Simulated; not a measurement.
Ti⁺: atomic calculation

System: Ti⁺ (Z = 22, 21 electrons) in the configuration [Ne] 3s2 3p5.75 3d2 4s1 4p0.25.
Method: scalar-relativistic Kohn-Sham, AM05, spin-unpolarised, spherical densities, finite nucleus (the in-house radial solver).

The input:
```
Z 22
configuration [Ne] 3s2 3p5.75 3d2 4s1 4p0.25 5s0 4d0
relativity scalar-relativistic
functional am05,am05
spin unpolarised
nucleus finite rms 3.5921 fm
c 137.035999084
```

Energies in input and log are in hartree, lengths in bohr (the nuclear radius in fm).

Hardware: 1 CPU thread, shared host.

Log:
```
1s      1   2.0000        -178.87320212
2s      1   2.0000         -20.04492164
2p      1   6.0000         -16.66891972
3s      1   2.0000          -2.63313957
3p      1   5.7500          -1.76298885
3d      1   2.0000          -0.47659970
4s      1   1.0000          -0.40091270
4p      1   0.2500          -0.25765475
5s      1   0.0000          -0.11954786
4d      1   0.0000          -0.09967127
Etot -851.2338585367124
Ekin 858.0457029163383
Encl -2018.5498985904592
Eh 349.19570502842663
Exc -39.9253678910182
err 1.4341099226537989e-09
it 14
```

Orbitals:

| orbital | occupation | energy (eV) | ⟨r⟩ (bohr) | outer maximum (bohr) |
| --- | --- | --- | --- | --- |
| 1s | 2 | −4867.4 | 0.06970 | 0.0456 |
| 2s | 2 | −545.450 | 0.3255 | 0.269 |
| 2p | 6 | −453.584 | 0.2901 | 0.220 |
| 3s | 2 | −71.651 | 1.005 | 0.869 |
| 3p | 5.75 | −47.973 | 1.080 | 0.900 |
| 3d | 2 | −12.969 | 1.451 | 0.963 |
| 4s | 1 | −10.909 | 3.123 | 2.71 |
| 4p | 0.25 | −7.011 | 3.826 | 3.28 |

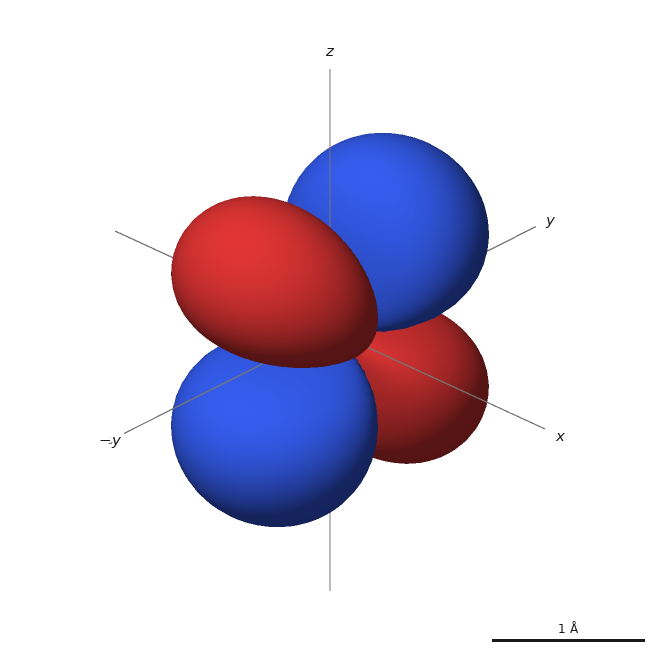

Figure 1. The 3d(yz) orbital. The radial function comes from the spherical calculation and is multiplied by a real spherical harmonic; the overall sign is chosen so that the largest lobe of P(r) is positive; at the scalar-relativistic level it is the large component. The surface of constant |ψ| that holds about 85 % of the electron is drawn, blue where ψ is positive and red where it is negative. It has the nodal planes xy and xz and no radial node. The maximum of P² lies at 0.963 bohr, ⟨r⟩ = 1.45 bohr, 90 % of the charge lies within 2.51 bohr, and the eigenvalue is −13.0 eV, with 2 electrons in the shell.

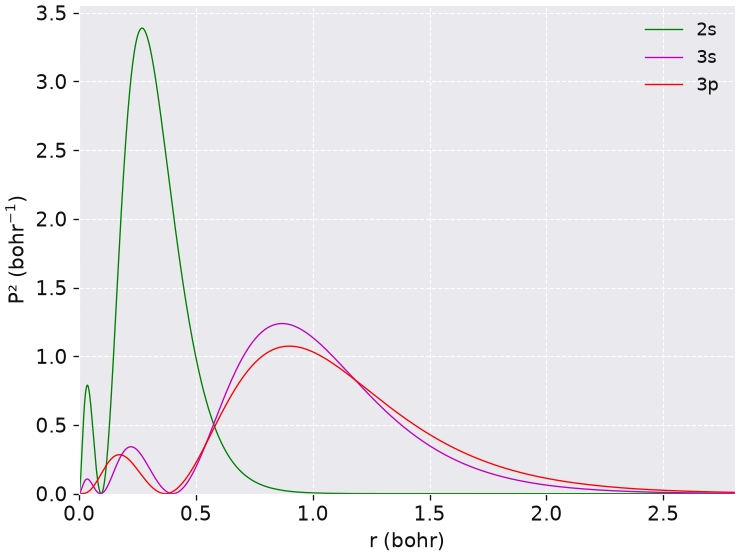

Figure 2. The radial probability densities P² of 3s, 2s and 3p. 2s: outer maximum at 0.269 bohr, ⟨r⟩ = 0.325 bohr, 1 node, eigenvalue −545.5 eV; 3s: outer maximum at 0.869 bohr, ⟨r⟩ = 1.01 bohr, 2 nodes, eigenvalue −71.7 eV; 3p: outer maximum at 0.900 bohr, ⟨r⟩ = 1.08 bohr, 1 node, eigenvalue −48.0 eV.

Summary:

- outcome: converged
- total energy: −851.233859 hartree
- kinetic energy: 858.045703 hartree
- electron–nucleus energy: −2018.5499 hartree
- Hartree energy: 349.195705 hartree
- exchange–correlation energy: −39.925368 hartree
- radius at density 0.001 e/bohr³: 4.33 bohr
- SCF iterations: 14

Cost: the run behind this took 0.07 s of wall time on one thread (processor not recorded).
